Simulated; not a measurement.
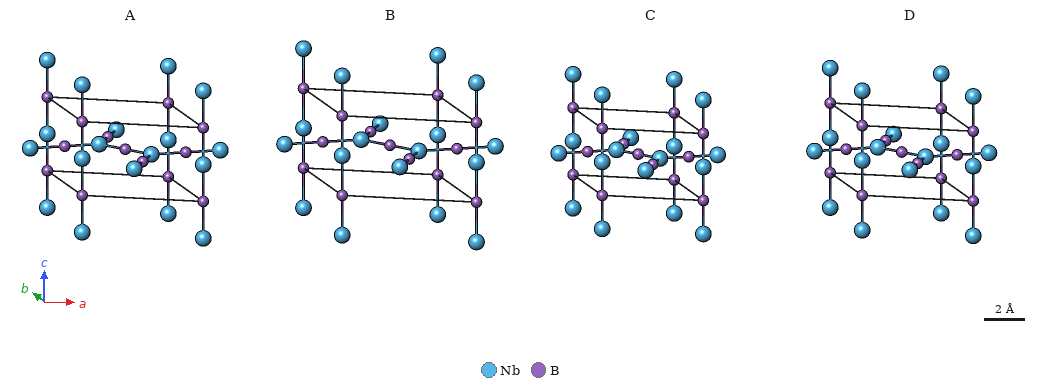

4 geometries from one relaxation of a crystal of Nb₃B₄ (a generated structure, set up in P6/mmm) (coarse preliminary run), in shuffled order. The picture is a ball-and-stick view of the cell of the calculation, seen slightly off an axis.

Computed with DFT PBE, scalar-relativistic, plane waves, PAW. (plane-wave cutoff 420 eV; k-point mesh 6 × 6 × 6; occupations gaussian; smearing width 0.1 eV; no spin polarisation; cell and atoms relaxed; force threshold 0.04 eV/Å; at most 70 steps)

Order the frames from highest to lowest energy.

C, D, A, B. They are steps 0, 2, 4, 11, at +3393 meV per atom, +1394 meV per atom, +410 meV per atom relative to the last. The atoms keep their places relative to the cell (all moves are under 0.005 Å). The volume changes by +109.3 %, with a = b 5.278 → 7.004 Å (+32.7 %), c 3.468 → 4.122 Å (+18.8 %). Some distances before and after: Nb–Nb 3.047 → 4.044 Å, B–Nb 1.524 → 2.022 Å, B–Nb 1.734 → 2.061 Å. The space group stays P6/mmm (No. 191). The energy falls by 3393 meV per atom in 9 accepted moves (11 points after the start). All forces vanish by symmetry, so only the cell relaxes. Pressure: 136.49 GPa at the start and −0.03 GPa at the end. The SCF was repeated twice at an unchanged geometry on a basis and grid sized afresh for the cell, which shifted the energy by 119 meV per atom at most.

The PBE cell relaxation behind this (7 atoms in its input) needed 2.8 min on one thread of Intel Xeon at 2.5 GHz (Skylake/Cascade Lake), with a peak memory of 0.49 GiB. The command was `dft run input.yaml --threads 1 --pin off --max-ram 2560MiB --backend cpu --events-out ev --progress --plain --runs-dir out`. The host was shared with other jobs. The program was a development build.
